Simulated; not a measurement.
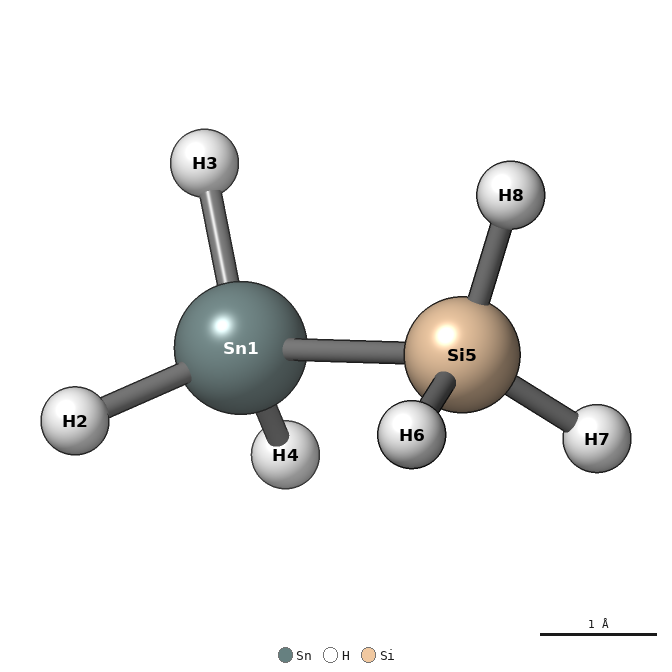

The view is orthographic, and the bar gives the scale. The computed geometry is a stationary point of PBE0-D4/def2-TZVP, a saddle point of order 1.

Give an XYZ file in the frame of the picture: x to the right, y up, z towards the viewer, origin at the mean of the atomic positions.

```xyz
8
H6SiSn
Sn  -0.93   0.03  -0.83
H   -2.37  -0.60  -0.16
H   -1.25   1.63  -1.34
H   -0.55  -0.90  -2.21
Si   0.98  -0.03   0.88
H    0.55  -0.72   2.12
H    2.15  -0.76   0.31
H    1.41   1.35   1.23
```

Run time: the PBE0-D4/def2-TZVP relaxation behind this (8 atoms in its input) took 13 s (wall time) on 4 threads of Intel Xeon at 2.5 GHz. The host was shared, so the time is rough. The program was a development build.
